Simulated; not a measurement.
**Geometry relaxation, with input and output: C$_{2}$F$_{4}$ (part 1 of 2)**

C$_{2}$F$_{4}$, computed with wB97X-V/def2-SVP, RKS.

Figures and captions count atoms from 1; the log counts them from 0 in places.

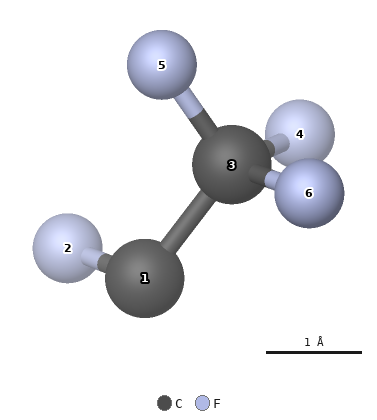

The starting structure (ball-and-stick view, seen at a tilt; atoms are numbered from 1 in the order of the input). Bond lengths as drawn: C–C 1.54 Å and C–F 1.32 to 1.33 Å.

## Input
```yaml
crystal:
  periodic: [false, false, false]
  atoms:
    - {symbol: C, position_ang: [0.088980, -0.798110, 0.435150]}
    - {symbol: F, position_ang: [-1.136840, -1.201010, 0.739860]}
    - {symbol: C, position_ang: [0.018150, 0.551850, -0.306440]}
    - {symbol: F, position_ang: [-0.697880, 0.418270, -1.418740]}
    - {symbol: F, position_ang: [-0.564330, 1.461580, 0.468830]}
    - {symbol: F, position_ang: [1.230750, 0.963590, -0.619810]}
basis:
  gaussian:
    orbitals: def2-SVP
hamiltonian:
  xc: {name: wB97X-V}
relax: {}
```

Launch command:
```bash
dft run molecule.yaml --threads 1 --pin off --max-ram 3480MiB --events-out events.jsonl --progress --plain --runs-dir runs
```

## Output
```
The last accepted step is kept in runs//last_step.txt (removed where the run ends without a failure and the disk answers)
Functional definition: wB97X-V
  name "wB97X-V"
  parameter omega = 0.3/bohr
  parameter cx = 0.167
  parameter cx1 = 0.603
  parameter cx2 = 1.194
  parameter css0 = 0.556
  parameter css1 = -0.257
  parameter cos0 = 1.219
  parameter cos1 = -1.850
  parameter b = 6.0
  parameter c = 0.01
  exchange = spin_sum(e_x_unif_sr(omega)*poly(b97_u_x, 1 - cx, cx1, cx2)) + cx*exact_x_sr(omega) + exact_x_lr(omega)
  correlation = spin_sum(e_c_pw_same_spin*poly(b97_u_same, css0, css1))
      + integral(e_c_pw_opposite_spin*poly(b97_u_opposite, cos0, cos1)) + vv10(b, c)
896 factors; integrals over basis functions are off by at most 2.6e-4 eV
212 factors; integrals over basis functions are off by at most 4.2e-7 eV
mean field evaluation 1: about -12920.5490 eV, gradient 4.2e1 eV
mean field evaluation 2: about -12920.6819 eV, gradient 4.4e1 eV
mean field evaluation 4: about -12923.4902 eV, gradient 1.9e0 eV
mean field evaluation 8: about -12923.5281 eV, gradient 8.6e-2 eV
mean field evaluation 16: about -12923.5282 eV, gradient 5.0e-5 eV
mean field -12923.52816487 eV, -474.9309001769 hartree, gradient 5.1e-5 eV, S^2 0.000000; 0 other end points of the search recorded, 0 dependent functions left out
the calculation of the forces begins
reference -12923.52816412 eV, -474.9309001494 hartree; 24, 24 occupied and 60, 60 virtual orbitals, 896 factors
relax step   1: F+E_penalty+E_count = -12923.52816487 eV  Δ(F+E_penalty+E_count) = +0.000e0 eV  max|allowed force component| = 1.376e0 eV/Å  Δτ_max = 0.0000 Å  (30 SCF iters, accepted)
these checks for a lower state are left out or cut short: starts, cluster_reference, orbital_swaps, neighbouring_geometries, increment
896 factors; integrals over basis functions are off by at most 3.3e-4 eV
212 factors; integrals over basis functions are off by at most 4.1e-7 eV
mean field -12923.60937780 eV, -474.9338846970 hartree, gradient 1.7e-5 eV, S^2 0.000000; 0 other end points of the search recorded, 0 dependent functions left out
[... from here on the field's lines of each further geometry are left out, up to the last ...]
relax step   2: F+E_penalty+E_count = -12923.60937780 eV  Δ(F+E_penalty+E_count) = -8.121e-2 eV  max|allowed force component| = 8.869e-1 eV/Å  Δτ_max = 0.0905 Å  (34 SCF iters, accepted)
relax step   3: F+E_penalty+E_count = -12923.61854389 eV  Δ(F+E_penalty+E_count) = -9.166e-3 eV  max|allowed force component| = 3.750e-1 eV/Å  Δτ_max = 0.0116 Å  (34 SCF iters, accepted)
relax step   4: F+E_penalty+E_count = -12923.62029960 eV  Δ(F+E_penalty+E_count) = -1.756e-3 eV  max|allowed force component| = 2.185e-2 eV/Å  Δτ_max = 0.0070 Å  (36 SCF iters, accepted)
relax step   5: F+E_penalty+E_count = -12923.62037713 eV  Δ(F+E_penalty+E_count) = -7.752e-5 eV  max|allowed force component| = 1.510e-2 eV/Å  Δτ_max = 0.0037 Å  (30 SCF iters, accepted)
relax step   6: F+E_penalty+E_count = -12923.62039866 eV  Δ(F+E_penalty+E_count) = -2.153e-5 eV  max|allowed force component| = 4.872e-3 eV/Å  Δτ_max = 0.0013 Å  (30 SCF iters, accepted)
relax step   7: F+E_penalty+E_count = -12923.62040047 eV  Δ(F+E_penalty+E_count) = -1.811e-6 eV  max|allowed force component| = 2.092e-3 eV/Å  Δτ_max = 0.0003 Å  (24 SCF iters, accepted)
relax step   8: F+E_penalty+E_count = -12923.62040235 eV  Δ(F+E_penalty+E_count) = -1.884e-6 eV  max|allowed force component| = 1.996e-3 eV/Å  Δτ_max = 0.0007 Å  (25 SCF iters, accepted)
relax step   9: F+E_penalty+E_count = -12923.62041905 eV  Δ(F+E_penalty+E_count) = -1.670e-5 eV  max|allowed force component| = 1.913e-2 eV/Å  Δτ_max = 0.0056 Å  (35 SCF iters, accepted)
relax step  10: F+E_penalty+E_count = -12923.62045640 eV  Δ(F+E_penalty+E_count) = -3.735e-5 eV  max|allowed force component| = 3.287e-2 eV/Å  Δτ_max = 0.0062 Å  (35 SCF iters, accepted)
relax step  11: F+E_penalty+E_count = -12923.62055156 eV  Δ(F+E_penalty+E_count) = -9.517e-5 eV  max|allowed force component| = 5.332e-2 eV/Å  Δτ_max = 0.0098 Å  (36 SCF iters, accepted)
relax step  12: F+E_penalty+E_count = -12923.62076901 eV  Δ(F+E_penalty+E_count) = -2.175e-4 eV  max|allowed force component| = 8.084e-2 eV/Å  Δτ_max = 0.0142 Å  (37 SCF iters, accepted)
relax step  13: F+E_penalty+E_count = -12923.62117108 eV  Δ(F+E_penalty+E_count) = -4.021e-4 eV  max|allowed force component| = 1.037e-1 eV/Å  Δτ_max = 0.0168 Å  (36 SCF iters, accepted)
relax step  14: F+E_penalty+E_count = -12923.62177869 eV  Δ(F+E_penalty+E_count) = -6.076e-4 eV  max|allowed force component| = 1.095e-1 eV/Å  Δτ_max = 0.0160 Å  (37 SCF iters, accepted)
relax step  15: F+E_penalty+E_count = -12923.62256546 eV  Δ(F+E_penalty+E_count) = -7.868e-4 eV  max|allowed force component| = 1.244e-1 eV/Å  Δτ_max = 0.0156 Å  (36 SCF iters, accepted)
relax step  16: F+E_penalty+E_count = -12923.62349157 eV  Δ(F+E_penalty+E_count) = -9.261e-4 eV  max|allowed force component| = 1.376e-1 eV/Å  Δτ_max = 0.0154 Å  (35 SCF iters, accepted)
relax step  17: F+E_penalty+E_count = -12923.56477043 eV  Δ(F+E_penalty+E_count) = +5.872e-2 eV  max|allowed force component| = 2.032e0 eV/Å  Δτ_max = 0.1950 Å  (43 SCF iters, rejected (line search))
relax step  18: F+E_penalty+E_count = -12923.63064028 eV  Δ(F+E_penalty+E_count) = -7.149e-3 eV  max|allowed force component| = 1.833e-1 eV/Å  Δτ_max = 0.0974 Å  (40 SCF iters, accepted)
relax step  19: F+E_penalty+E_count = -12923.63591297 eV  Δ(F+E_penalty+E_count) = -5.273e-3 eV  max|allowed force component| = 1.718e-1 eV/Å  Δτ_max = 0.1000 Å  (41 SCF iters, accepted)
relax step  20: F+E_penalty+E_count = -12923.63187503 eV  Δ(F+E_penalty+E_count) = +4.038e-3 eV  max|allowed force component| = 6.031e-1 eV/Å  Δτ_max = 0.0872 Å  (36 SCF iters, rejected (line search))
relax step  21: F+E_penalty+E_count = -12923.63861694 eV  Δ(F+E_penalty+E_count) = -2.704e-3 eV  max|allowed force component| = 7.218e-2 eV/Å  Δτ_max = 0.0436 Å  (37 SCF iters, accepted)
relax step  22: F+E_penalty+E_count = -12923.64058663 eV  Δ(F+E_penalty+E_count) = -1.970e-3 eV  max|allowed force component| = 2.952e-2 eV/Å  Δτ_max = 0.0750 Å  (37 SCF iters, accepted)
relax step  23: F+E_penalty+E_count = -12923.64109340 eV  Δ(F+E_penalty+E_count) = -5.068e-4 eV  max|allowed force component| = 4.760e-2 eV/Å  Δτ_max = 0.0577 Å  (36 SCF iters, accepted)
relax step  24: F+E_penalty+E_count = -12923.64007520 eV  Δ(F+E_penalty+E_count) = +1.018e-3 eV  max|allowed force component| = 2.545e-1 eV/Å  Δτ_max = 0.0682 Å  (38 SCF iters, rejected (line search))
relax step  25: F+E_penalty+E_count = -12923.64100279 eV  Δ(F+E_penalty+E_count) = +9.060e-5 eV  max|allowed force component| = 1.715e-1 eV/Å  Δτ_max = 0.0272 Å  (37 SCF iters, rejected (line search))
relax step  26: F+E_penalty+E_count = -12923.64133614 eV  Δ(F+E_penalty+E_count) = -2.427e-4 eV  max|allowed force component| = 3.211e-2 eV/Å  Δτ_max = 0.0135 Å  (36 SCF iters, accepted)
relax step  27: F+E_penalty+E_count = -12923.64145595 eV  Δ(F+E_penalty+E_count) = -1.198e-4 eV  max|allowed force component| = 3.037e-2 eV/Å  Δτ_max = 0.0223 Å  (36 SCF iters, accepted)
relax step  28: F+E_penalty+E_count = -12923.64148909 eV  Δ(F+E_penalty+E_count) = -3.313e-5 eV  max|allowed force component| = 4.415e-2 eV/Å  Δτ_max = 0.0182 Å  (36 SCF iters, accepted)
relax step  29: F+E_penalty+E_count = -12923.64151789 eV  Δ(F+E_penalty+E_count) = -2.881e-5 eV  max|allowed force component| = 2.988e-2 eV/Å  Δτ_max = 0.0005 Å  (26 SCF iters, accepted)
relax step  30: F+E_penalty+E_count = -12923.64155613 eV  Δ(F+E_penalty+E_count) = -3.824e-5 eV  max|allowed force component| = 1.846e-2 eV/Å  Δτ_max = 0.0134 Å  (36 SCF iters, accepted)
the calculation of the forces begins
reference -12923.64158838 eV, -474.9350684140 hartree; 24, 24 occupied and 60, 60 virtual orbitals, 897 factors
relax step  31: F+E_penalty+E_count = -12923.64158913 eV  Δ(F+E_penalty+E_count) = -3.300e-5 eV  max|allowed force component| = 5.654e-3 eV/Å  Δτ_max = 0.0109 Å  (36 SCF iters, accepted)
897 factors; integrals over basis functions are off by at most 2.2e-4 eV
212 factors; integrals over basis functions are off by at most 3.9e-7 eV
mean field evaluation 224: about -12920.8857 eV, gradient 4.4e1 eV
```

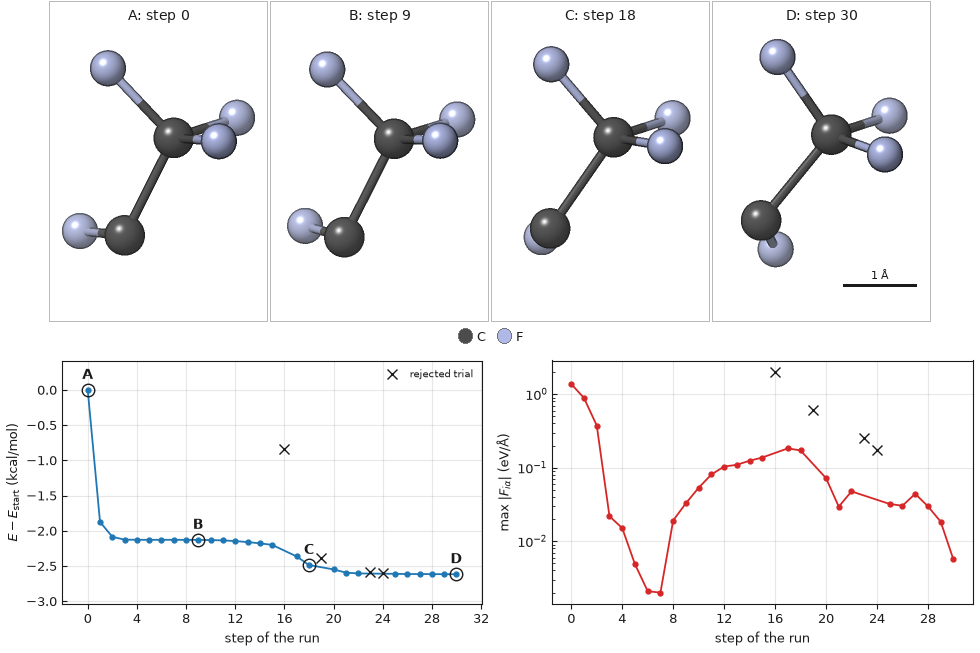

Frames of the relaxation (ball-and-stick view, seen at a tilt) above the curves, on which the letters mark them (the first geometry is step 0 here and step 1 in the log).

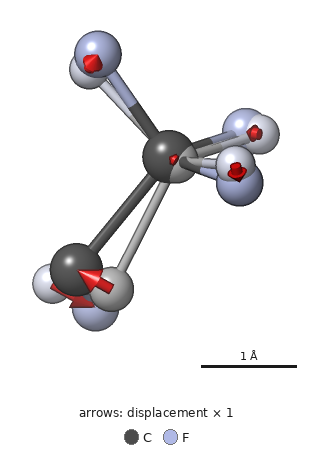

Start (faint) and end (solid) with the displacements as red arrows, at true length (ball-and-stick view, seen at a tilt). The two geometries are laid on each other by the best rigid fit. F2 moves most after the best rigid fit: 0.52 Å. By element the largest moves are F 0.52 Å, C 0.43 Å. Among the contacts that change: C1–F2 1.326 → 1.289 Å, C3–F6 1.318 → 1.331 Å, C1–C3 1.542 → 1.554 Å. Among the angles that change: C1–C3–F4 109.8° → 115.1°, F2–C1–C3 109.5° → 105.7°, C1–C3–F5 109.8° → 107.0°. The energy falls by 2.62 kcal/mol in 30 geometry steps. Largest force component: 1.4 eV/Å at the start, 0.0057 eV/Å at the end. The line search rejected the trial steps at points 16, 19, 23, 24 (counted from 0) and went back. (Atoms are counted from 1 in the order of the input.)

```
mean field -12923.64158913 eV, -474.9350684416 hartree, gradient 1.1e-5 eV, S^2 0.000000; 1 other end points of the search recorded, 0 dependent functions left out
the calculation of the forces begins
reference -12923.64158838 eV, -474.9350684140 hartree; 24, 24 occupied and 60, 60 virtual orbitals, 897 factors
Total energy: -12923.64158838 eV, -474.9350684140 hartree
Atom 0 at    -0.038069    -0.599071     0.763713 Å, force     0.005654     0.002511     0.005107 eV/Å
Atom 1 at    -0.912464    -1.436907     0.321710 Å, force    -0.002134    -0.001068    -0.003081 eV/Å
Atom 2 at    -0.042221     0.584386    -0.242707 Å, force    -0.002990     0.003038    -0.004295 eV/Å
Atom 3 at    -0.847664     0.429155    -1.293681 Å, force    -0.000355     0.000429    -0.000384 eV/Å
Atom 4 at    -0.424659     1.669296     0.431450 Å, force    -0.000465    -0.001685     0.001167 eV/Å
Atom 5 at     1.203907     0.749312    -0.681635 Å, force     0.000290    -0.003224     0.001486 eV/Å
Dipole moment:    -0.129673    -0.102916    -0.093579 e Å
```

## Trajectory as extended XYZ (Å, eV, eV/Å), 31 frames, from step=1 to step=31
```
6
Properties=species:S:1:pos:R:3:forces:R:3 step=1 energy=-12923.52816
C     0.0890   -0.7981    0.4351   -0.5419  -1.2048   0.7049
F    -1.1368   -1.2010    0.7399    1.3756   1.2112  -0.7619
C     0.0181    0.5518   -0.3064   -0.8266  -0.1992   0.1656
F    -0.6979    0.4183   -1.4187   -0.1351  -0.0838  -0.4198
F    -0.5643    1.4616    0.4688   -0.0824   0.3126   0.3063
F     1.2308    0.9636   -0.6198    0.2103  -0.0360   0.0048
6
Properties=species:S:1:pos:R:3:forces:R:3 step=2 energy=-12923.60938
C     0.1223   -0.8164    0.4432   -0.8869  -0.2283   0.1873
F    -1.1246   -1.1228    0.6958    0.6437   0.0735  -0.0838
C     0.0061    0.5371   -0.2975    0.1446  -0.0042  -0.0088
F    -0.7092    0.3970   -1.4151   -0.0648  -0.0459  -0.0198
F    -0.5747    1.4476    0.4861   -0.0600  -0.0044   0.0573
F     1.2190    0.9538   -0.6137    0.2235   0.2093  -0.1322
6
Properties=species:S:1:pos:R:3:forces:R:3 step=3 energy=-12923.61854
C     0.1134   -0.8197    0.4458   -0.3750  -0.1062   0.0852
F    -1.1253   -1.1228    0.6958    0.2928   0.0501  -0.0476
C     0.0109    0.5371   -0.2979    0.0869   0.0001  -0.0074
F    -0.7087    0.3939   -1.4135   -0.0240  -0.0229  -0.0262
F    -0.5741    1.4444    0.4878   -0.0199   0.0109   0.0367
F     1.2227    0.9633   -0.6192    0.0392   0.0681  -0.0408
6
Properties=species:S:1:pos:R:3:forces:R:3 step=4 energy=-12923.62030
C     0.1075   -0.8227    0.4482    0.0138   0.0081  -0.0038
F    -1.1243   -1.1239    0.6960   -0.0110   0.0127  -0.0068
C     0.0139    0.5368   -0.2979   -0.0125   0.0163  -0.0092
F    -0.7084    0.3934   -1.4134    0.0081  -0.0219  -0.0023
F    -0.5736    1.4443    0.4882    0.0099  -0.0112   0.0195
F     1.2237    0.9682   -0.6221   -0.0084  -0.0041   0.0026
6
Properties=species:S:1:pos:R:3:forces:R:3 step=5 energy=-12923.62038
C     0.1079   -0.8212    0.4478    0.0028  -0.0151   0.0100
F    -1.1249   -1.1209    0.6938   -0.0063  -0.0024   0.0011
C     0.0142    0.5368   -0.2979    0.0036  -0.0061   0.0020
F    -0.7084    0.3905   -1.4125   -0.0003   0.0022  -0.0120
F    -0.5733    1.4423    0.4902    0.0013   0.0101   0.0052
F     1.2233    0.9686   -0.6225   -0.0011   0.0113  -0.0064
6
Properties=species:S:1:pos:R:3:forces:R:3 step=6 energy=-12923.62040
C     0.1079   -0.8218    0.4490   -0.0026   0.0028   0.0009
F    -1.1255   -1.1215    0.6933    0.0017  -0.0002  -0.0008
C     0.0144    0.5367   -0.2978   -0.0049   0.0017  -0.0018
F    -0.7082    0.3906   -1.4126    0.0003  -0.0022  -0.0005
F    -0.5728    1.4427    0.4902    0.0014  -0.0023   0.0026
F     1.2230    0.9694   -0.6232    0.0039   0.0001  -0.0004
6
Properties=species:S:1:pos:R:3:forces:R:3 step=7 energy=-12923.62040
C     0.1078   -0.8216    0.4491   -0.0005   0.0016   0.0013
F    -1.1255   -1.1215    0.6931    0.0006  -0.0005  -0.0008
C     0.0144    0.5367   -0.2978   -0.0021  -0.0005  -0.0014
F    -0.7083    0.3904   -1.4126    0.0006   0.0004   0.0007
F    -0.5727    1.4426    0.4904    0.0007  -0.0008   0.0004
F     1.2230    0.9694   -0.6233    0.0006  -0.0003  -0.0003
```

Timing: the run behind this (6 atoms in its input) took 4.7 min on one thread of Intel Xeon Platinum 8259CL (Skylake/Cascade Lake). The host was shared with other jobs. The program was a development build.
